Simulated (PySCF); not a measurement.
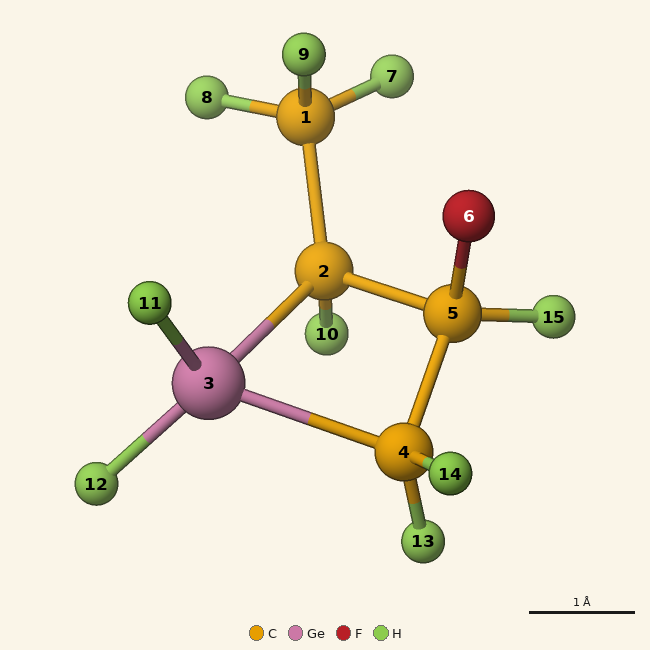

Atoms carry their numbers in the input. Computed geometry: PBE0-D3(BJ)/def2-SVP optimisation. No frequency run is at hand to confirm it as a minimum.

Give these bond angles: C1–C2–C5, C1–C2–H10, C2–C1–H9, C2–Ge3–C4, C2–Ge3–H11, C2–Ge3–H12, C2–C5–C4, C2–C5–F6, Ge3–C2–H10, C4–Ge3–H12, C4–C5–F6, C5–C2–H10.

```csv
angle,degrees
C1–C2–C5,117.2
C1–C2–H10,111.0
C2–C1–H9,111.0
C2–Ge3–C4,73.9
C2–Ge3–H11,115.9
C2–Ge3–H12,118.9
C2–C5–C4,102.1
C2–C5–F6,108.3
Ge3–C2–H10,105.1
C4–Ge3–H12,118.8
C4–C5–F6,108.0
C5–C2–H10,107.5
```

Timing: the PBE0-D3(BJ)/def2-SVP geometry optimisation behind this (15 atoms in its input) took 2.1 min of wall time on one thread (processor not recorded).
